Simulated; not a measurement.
# AgBr/CaSe: band offsets and transmission through a thin layer, part 4 of 6

Is the second crystal in AgBr/CaSe a barrier for electrons, for holes, or both? The lead is AgBr rock salt(001) and the layer set into it CaSe rock salt(001), on a common net of side 4.214 Å (+2.1 % and +0.0 % against typed lattice constants near PBE's). Layer spacings come from each crystal relaxed along the normal on that net, and the joins take the mean spacing. The first steps treat the bulk crystals alone. PBEsol has lattice constants of its own, so the true strain differs.

PBEsol DFT, plane waves, PAW files (the session's first sound run).

So far, slowest decay in the lead, at its filling level (Å⁻¹): step 6 (transmission through the layer, stack AgBr 6 / CaSe 1 …) 0.163.

## (8) T(E) of the stack, stack AgBr 6 / CaSe 4, barrier thickness 11.58 Å

Level of this step: PBEsol DFT, plane waves, PAW files; ballistic transmission by layer matching, the first crystal as both leads.

System of this step: AgBr (6) / CaSe (4). The cell holds 20 atoms: 6 Br, 6 Ag, 4 Se and 4 Ca. Cell: a = 4.214 Å, b = 4.214 Å, c = 27.976 Å, α = 90.0°, β = 90.0°, γ = 90.0°. Regions: 0: AgBr, 12 atoms (6 Br and 6 Ag); 1: CaSe, 8 atoms (4 Se and 4 Ca). The structure's axis is c.

A thicker layer on the same net, with the same lead.

Contents of input.yaml:

```yaml
crystal:
  lattice:
    - [4.214, 0.0, 0.0]
    - [0.0, 4.214, 0.0]
    - [0.0, 0.0, 27.9755775377]
  atoms:
    - { symbol: Br, position: [0.0, 0.0, 0.0] }
    - { symbol: Ag, position: [0.5, 0.5, 0.0] }
    - { symbol: Br, position: [0.5, 0.5, 0.0970688599] }
    - { symbol: Ag, position: [0.0, 0.0, 0.0970688599] }
    - { symbol: Br, position: [0.0, 0.0, 0.1941377199] }
    - { symbol: Ag, position: [0.5, 0.5, 0.1941377199] }
    - { symbol: Br, position: [0.5, 0.5, 0.2912065798] }
    - { symbol: Ag, position: [0.0, 0.0, 0.2912065798] }
    - { symbol: Br, position: [0.0, 0.0, 0.3882754397] }
    - { symbol: Ag, position: [0.5, 0.5, 0.3882754397] }
    - { symbol: Br, position: [0.5, 0.5, 0.4853442996] }
    - { symbol: Ag, position: [0.0, 0.0, 0.4853442996] }
    - { symbol: Se, position: [0.0, 0.0, 0.5860770847] }
    - { symbol: Ca, position: [0.5, 0.5, 0.5860770847] }
    - { symbol: Se, position: [0.5, 0.5, 0.6904737948] }
    - { symbol: Ca, position: [0.0, 0.0, 0.6904737948] }
    - { symbol: Se, position: [0.0, 0.0, 0.7948705049] }
    - { symbol: Ca, position: [0.5, 0.5, 0.7948705049] }
    - { symbol: Se, position: [0.5, 0.5, 0.899267215] }
    - { symbol: Ca, position: [0.0, 0.0, 0.899267215] }
kpoints:
  mp_grid: { grid: [6, 6, 1] }
scf:
  occupations: { method: fermi_dirac, width: 0.02585 }
  max_iter: 120
hamiltonian:
  xc: pbesol
output:
  eigenvalues: true
  transmission:
    leads: [[4, 6]]
    kpoints: [[0.0, 0.0], [0.0, 0.5]]
    e_range: [-1.66, 2.14]
    de: 0.05
  write_potential: true
  write_density: true
  volumetric_format: npy
```

On the command line:

```sh
$ dft run input.yaml --threads 8 --pin off --max-ram 20480MiB --backend cpu --events-out ev --progress --plain --runs-dir out
```

Numbers of over 12 decimals in the logs are rounded to 6 here.

Output:

```text
[...]
Crystal: 20 atoms, lattice volume = 496.785 Å³
Basis set: ecut = 420 eV, 9601 PW (Γ)
Bands: 156, of which v1, the nominal top of the filled ones, is band 130 counted from 1 (129 counted from 0)
Symmetry: 16 space group operations
[...]
k-points: 10 of 36
[...]
k-point 9: bands = [... 126 lower, 6.3850, 6.3850, 6.4729, 6.4729, 9.2804, 9.2804, 9.9194, 9.9194, ... 22 higher]
--- Transmission ---
  basis      : 149 plane waves across, 45 finite elements along
  points     : 2, as listed
[...]
channels       : 5.000000e-1 a spin
[...]
slowest decay  : 0.1595 /Å at (0.0000, 0.5000)
  junction   : crystal 0 to crystal 0, 7.49 to 32.75 Å
    transmission   : 8.738677e-4 a spin
[...]
[key lines of the parts left out:]
SCF converged after 8 iterations
Free energy (F): -90443.424671 eV
Fermi energy:    7.971480 eV
```

Run time: 17 s. Hardware: 8 threads of Arm Neoverse V2, shared host; peak memory 2.9 GiB; 2 min of CPU time.

At the listed wavevectors the lead's channels close after -0.36 eV and open again at -0.01 eV (grid energies). At +0.19 eV, 0.2 eV over the upper of these grid energies, the mean transmission is 0.0068, and at -0.56 eV it is 2.6e-6. In the worse lead the potential repeats within 2.8 meV, which the program lets pass.

## (9) Transmission through the layer, stack AgBr 6 / CaSe 5, barrier thickness 14.5 Å

System of this step: AgBr (6) / CaSe (5). The cell holds 22 atoms: 6 Br, 6 Ag, 5 Se and 5 Ca. Its edges and angles: a = 4.214 Å, b = 4.214 Å, c = 31.039 Å, α = 86.1°, β = 86.1°, γ = 90.0°. Regions: 0: AgBr, 12 atoms (6 Br and 6 Ag); 1: CaSe, 10 atoms (5 Se and 5 Ca). The structure's axis is c.

A thicker layer on the same net, with the same lead.

Contents of input.yaml:

```yaml
crystal:
  lattice:
    - [4.214, 0.0, 0.0]
    - [0.0, 4.214, 0.0]
    - [2.107, 2.107, 30.896135796]
  atoms:
    - { symbol: Br, position: [0.0, 0.0, 0.0] }
    - { symbol: Ag, position: [0.5, 0.5, 0.0] }
    - { symbol: Br, position: [0.4560534457, 0.4560534457, 0.0878931086] }
    - { symbol: Ag, position: [-0.0439465543, -0.0439465543, 0.0878931086] }
    - { symbol: Br, position: [-0.0878931086, -0.0878931086, 0.1757862171] }
    - { symbol: Ag, position: [0.4121068914, 0.4121068914, 0.1757862171] }
    - { symbol: Br, position: [0.3681603372, 0.3681603372, 0.2636793257] }
    - { symbol: Ag, position: [-0.1318396628, -0.1318396628, 0.2636793257] }
    - { symbol: Br, position: [-0.1757862171, -0.1757862171, 0.3515724342] }
    - { symbol: Ag, position: [0.3242137829, 0.3242137829, 0.3515724342] }
    - { symbol: Br, position: [0.2802672286, 0.2802672286, 0.4394655428] }
    - { symbol: Ag, position: [-0.2197327714, -0.2197327714, 0.4394655428] }
    - { symbol: Se, position: [-0.265338116, -0.265338116, 0.5306762319] }
    - { symbol: Ca, position: [0.234661884, 0.234661884, 0.5306762319] }
    - { symbol: Se, position: [0.1873977492, 0.1873977492, 0.6252045017] }
    - { symbol: Ca, position: [-0.3126022508, -0.3126022508, 0.6252045017] }
    - { symbol: Se, position: [-0.3598663857, -0.3598663857, 0.7197327714] }
    - { symbol: Ca, position: [0.1401336143, 0.1401336143, 0.7197327714] }
    - { symbol: Se, position: [0.0928694794, 0.0928694794, 0.8142610411] }
    - { symbol: Ca, position: [-0.4071305206, -0.4071305206, 0.8142610411] }
    - { symbol: Se, position: [-0.4543946554, -0.4543946554, 0.9087893109] }
    - { symbol: Ca, position: [0.0456053446, 0.0456053446, 0.9087893109] }
kpoints:
  mp_grid: { grid: [6, 6, 1] }
scf:
  occupations: { method: fermi_dirac, width: 0.02585 }
  max_iter: 120
hamiltonian:
  xc: pbesol
output:
  eigenvalues: true
  dos: { projected: true, e_range: [-5, 7], de: 0.05 }
  transmission:
    leads: [[4, 6]]
    kpoints: [[0.0, 0.0], [0.0, 0.5]]
    e_range: [-1.66, 2.14]
    de: 0.05
  write_potential: true
  write_density: true
  volumetric_format: npy
checkpoint:
  write: b5.run
  compress: false
  write_wavefunctions: false
```

Output:

```text
[...]
Crystal: 22 atoms, lattice volume = 548.647 Å³
Basis set: ecut = 420 eV, 10571 PW (Γ)
Bands: 172, of which v1, the nominal top of the filled ones, is band 143 counted from 1 (142 counted from 0)
Symmetry: 4 space group operations
k-points: 13 of 36
[...]
k-point 12: bands = [... 139 lower, 6.2860, 6.3950, 6.4444, 6.4444, 9.2332, 9.2397, 9.7382, 9.7382, ... 25 higher]
--- Transmission ---
  basis      : 149 plane waves across, 50 finite elements along
  points     : 2, as listed
[...]
channels       : 5.000000e-1 a spin
[...]
slowest decay  : 0.1617 /Å at (0.0000, 0.5000)
  junction   : crystal 0 to crystal 0, 7.49 to 35.67 Å
    transmission   : 5.274805e-4 a spin
[...]
[key lines of the parts left out:]
SCF converged after 8 iterations
Free energy (F): -97665.455342 eV
Fermi energy:    7.932279 eV
```

Run time: 24 s. Hardware: 8 threads; peak memory 3.6 GiB.

One spin. The transmission, mean over the listed wavevectors by energy, zero at the Fermi level:

| energy (eV) | transmission, mean over the listed wavevectors |
| --- | --- |
| -1.610 | 1.5e-4 |
| -1.410 | 7.4e-7 |
| -1.210 | 5.7e-6 |
| -1.010 | 1.2e-5 |
| -0.810 | 1.7e-5 |
| -0.610 | 2.4e-5 |
| -0.410 | 5.4e-5 |
| -0.210 | 0 |
| -0.010 | 5.3e-4 |
| 0.190 | 0.00283 |
| 0.390 | 0.00458 |
| 0.590 | 0.00629 |
| 0.790 | 0.00843 |
| 0.990 | 0.0131 |
| 1.190 | 0.0172 |
| 1.390 | 0.0216 |
| 1.590 | 0.0262 |
| 1.790 | 0.0311 |
| 1.990 | 0.0361 |

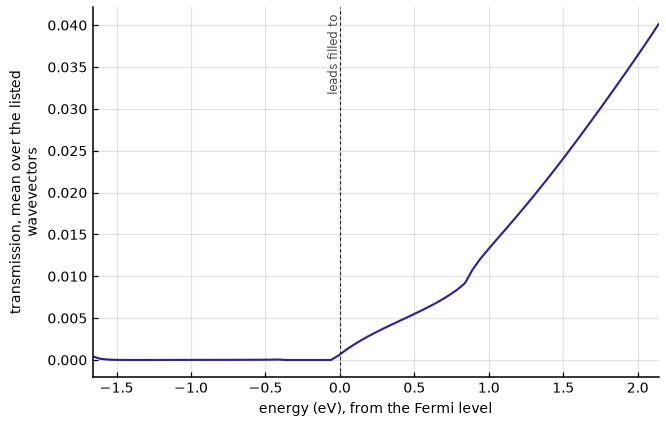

Transmission, mean over the listed wavevectors, plotted against energy.

At the listed wavevectors the lead's channels close after -0.41 eV and open again at -0.01 eV (grid energies). At +0.19 eV, 0.2 eV over the upper of these grid energies, the mean transmission is 0.0028, and at -0.61 eV it is 2.4e-5. In the worse lead the potential repeats within 3 meV, which the program lets pass.

## (10) Comparing the runs

Times are for 8 threads of Arm Neoverse V2, shared host. The series side by side:

```
no.  barrier thickness (Å)  potential step in the lower lead (meV)  time  memory (GiB)
  1                   2.82                                     3.6  12 s           1.7
  2                   8.66                                     2.6  17 s           2.6
  3                  11.58                                     2.8  17 s           2.9
  4                   14.5                                       3  24 s           3.6
```

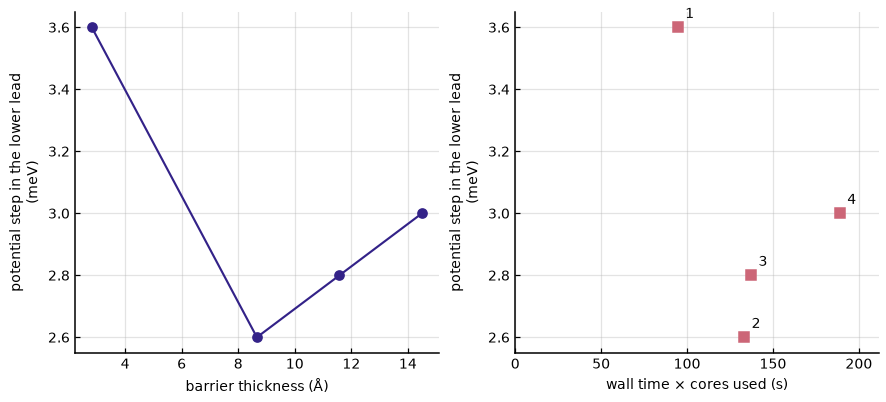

The series as plots; the last panel sets the first result against cost, with the runs numbered as in the table.

The runs together. The transmission, mean over the listed wavevectors by energy, zero at the Fermi level:

```
energy (eV)    2.82     8.66    11.58     14.5
    -1.5100   0.457  0.00313   1.2e-4   1.8e-5
    -1.2600   0.435  0.00114   3.1e-5   3.7e-6
    -1.0600   0.707   2.4e-4   1.7e-5   1.2e-5
    -1.0100   0.602   5.7e-4   2.1e-5   1.2e-5
    -0.7600   0.341   3.5e-4   5.0e-6   1.8e-5
    -0.5100   0.201  0.00502   2.3e-6   3.2e-5
    -0.2600       0        0        0        0
    -0.0100  0.0781   6.3e-4   8.7e-4   5.3e-4
     0.2400   0.325   0.0209  0.00816  0.00329
     0.4900   0.430   0.0404   0.0145  0.00542
     0.7400   0.487   0.0627   0.0216  0.00781
     0.9900   0.505    0.107   0.0353   0.0131
     1.2400   0.516    0.146   0.0478   0.0183
     1.4900   0.520    0.177   0.0595   0.0238
     1.7400   0.519    0.201   0.0702   0.0298
     1.9900   0.514    0.215   0.0788   0.0361
```

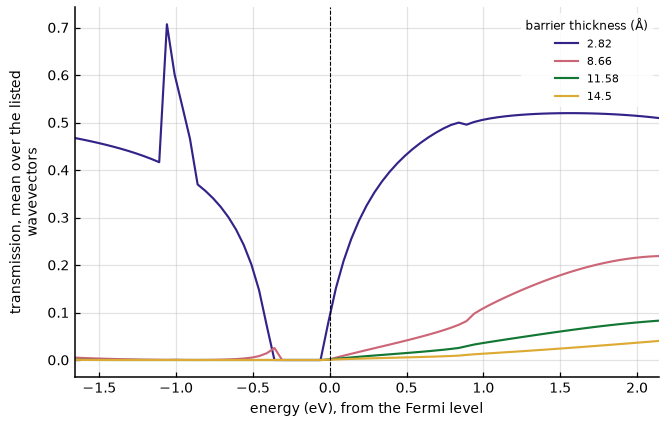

Transmission, mean over the listed wavevectors against energy.

## (11) Aligning the bands

This step: Band offsets by the line-up of averaged potentials, PBEsol DFT, plane waves, PAW files.

The middles of both crystals in the thickest stack are taken as bulk-like. The averaged potential there ties each bulk run's band edges to one scale.

Contents of align.yaml:

```yaml
offset:
  left: { bulk: { run: AgBr.run }, window: [4.803, 10.235], period: 2.7156 }
  right: { bulk: { run: CaSe.run }, window: [20.499, 25.333], period: 2.9206 }
  interface: { run: b5.run, axis: 3 }
```

On the command line:

```sh
$ dft align-bands align.yaml -- --threads 8 --pin off
```

Output:

```text
valence offset -0.129 eV, conduction offset +1.479 eV (right less left)
  left: levels by pbesol on the potential of pbesol; from 4.80 to 10.23 Å its average varies by 0.0029 eV and climbs by -0.0027; the bulk's density to 0.00 %
  right: levels by pbesol on the potential of pbesol; from 20.50 to 25.33 Å its average varies by 0.0032 eV and climbs by +0.0020; the bulk's density to 0.00 %
  line-up +0.7414 eV
```

The job ended after 5.9 s (8 threads).

This step gave:

| Property | Result |
| --- | --- |
| valence-band offset | -0.1294 eV |
| conduction-band offset | 1.479 eV |
| line-up of the mean potentials | 0.7414 eV |
| climb of the potential across the left window | -0.002702 eV |
| climb of the potential across the right window | 0.001968 eV |

The valence offset is -0.13 eV. Inside the windows the averaged potential varies by 0.0032 eV at most, within the program's limit of 0.03 eV. By hand: the valence edge lies +3.040 eV from the mean potential in the first crystal and +2.169 eV in the second, and the means differ by +0.741 eV across the join, so the offset is (+2.169) − (+3.040) + (+0.741) = -0.129 eV.

## (12) The alignment as a diagram

This step: Band alignment, PBEsol DFT, plane waves, PAW files.

No new run: the edges on one scale.

The band alignment (eV, zero at the valence edge of the left side):

```csv
,conduction bottom,valence top
AgBr (PBEsol),0.32,0.00
CaSe (PBEsol),1.80,-0.13
```

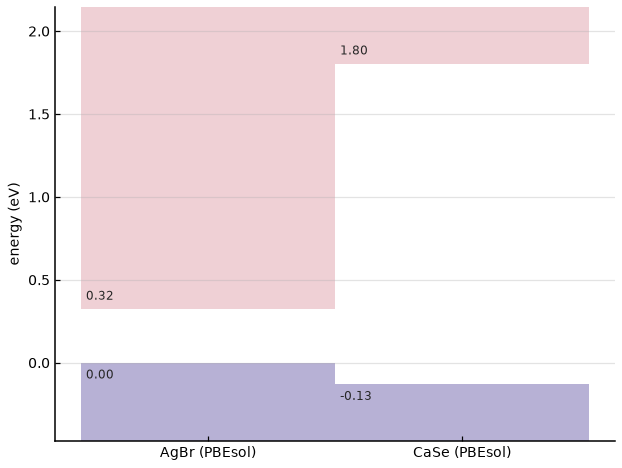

Band alignment. Shaded: valence and conduction bands.

(Part 4 of 6 ends here.)

[Logs are printed without paths, hosts, clocks, repeated set-up lines and the standing remarks that a program may print on its own settings, such as how far it seeks lower states.]

[Hosts, paths, dates, database ids (printed as entryN), source tags and the programs' standing remarks are cut or masked in the printed files.]
